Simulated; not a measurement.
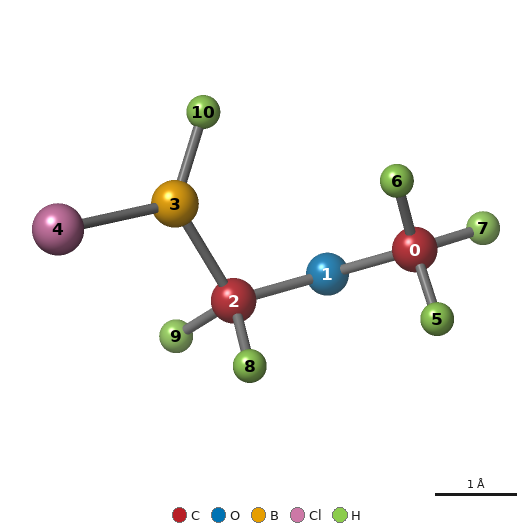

The picture shows the input geometry. Atoms are numbered from 0, in the order of the input.

The calculation was set up as follows.

```yaml
crystal:
  periodic: [false, false, false]
  atoms:
    - {symbol: C, position_ang: [-1.430536, 0.238104, -0.646575]}
    - {symbol: O, position_ang: [-0.533130, -0.835637, -0.616851]}
    - {symbol: C, position_ang: [0.773752, -0.427065, -0.282360]}
    - {symbol: B, position_ang: [0.998711, -0.050664, 1.216767]}
    - {symbol: Cl, position_ang: [2.588634, 0.470145, 1.719623]}
    - {symbol: H, position_ang: [-1.146724, 0.976511, -1.410696]}
    - {symbol: H, position_ang: [-1.487431, 0.752088, 0.323844]}
    - {symbol: H, position_ang: [-2.415590, -0.161244, -0.888414]}
    - {symbol: H, position_ang: [1.121856, 0.383441, -0.947077]}
    - {symbol: H, position_ang: [1.438394, -1.274138, -0.505334]}
    - {symbol: H, position_ang: [0.157467, -0.128541, 2.057575]}
basis:
  gaussian: {orbitals: def2-SVP}
hamiltonian: {xc: {name: revPBE}}
md: {timestep: 0.5 fs, n_steps: 50, ensemble: nvt_nose_hoover, temperature: 500, initial_velocities: maxwell_boltzmann, seed: 747}
```

It was started with:

```sh
dft run in.yaml --threads 4 --pin off --events-out ev --progress --plain --max-ram 10444MiB
```

What the program printed (its end):

```
mean field -17406.33668792 eV, -639.6710748421 hartree, gradient 1.6e-5 eV, S^2 0.000000; 1 other end points of the search recorded, 0 dependent functions left out
the calculation of the forces begins
reference -17406.33672904 eV, -639.6710763534 hartree; 24, 24 occupied and 80, 80 virtual orbitals, 1156 factors
md step    50: t =    25.00 fs  T =   251.6 K  F+E_penalty+E_count = -17406.33668792 eV  E_kin = 0.292749 eV  conserved = -17406.05124799 eV  (28 SCF iters)
Total energy: -17406.33672904 eV, -639.6710763534 hartree
Atom 0 at    -1.593130     0.164140    -0.681613 Å, force     1.026600     0.271554    -2.117541 eV/Å
Atom 1 at    -0.582099    -0.787927    -0.623727 Å, force     1.162545    -1.578145     0.475878 eV/Å
Atom 2 at     0.817944    -0.448356    -0.345195 Å, force    -1.147178    -0.800714     0.130643 eV/Å
Atom 3 at     1.043742     0.067197     1.131193 Å, force     0.781631    -0.951138     0.309961 eV/Å
Atom 4 at     2.650452     0.452010     1.797626 Å, force    -0.055608     0.103095    -0.359143 eV/Å
Atom 5 at    -1.407167     0.805830    -1.585757 Å, force    -0.394094     0.186708     0.008787 eV/Å
Atom 6 at    -1.651498     0.831467     0.142364 Å, force    -0.086751     1.056265     1.736183 eV/Å
Atom 7 at    -2.558344    -0.336140    -0.813656 Å, force    -0.301208    -0.355984     0.005423 eV/Å
Atom 8 at     1.180759     0.342409    -0.999360 Å, force     0.322658     0.715772    -0.973023 eV/Å
Atom 9 at     1.426973    -1.390275    -0.641553 Å, force    -0.643463     1.097831     0.568113 eV/Å
Atom 10 at     0.208340     0.046430     1.977687 Å, force    -0.665133     0.254755     0.214719 eV/Å
Dipole moment:    -0.036188     0.162376    -0.121982 e Å
```

Self-consistency was reached.

Run time: the run behind this (11 atoms in its input) needed 34 s of wall time on 4 threads of Intel Xeon Platinum 8488C. The host was shared, and the program was a development build.
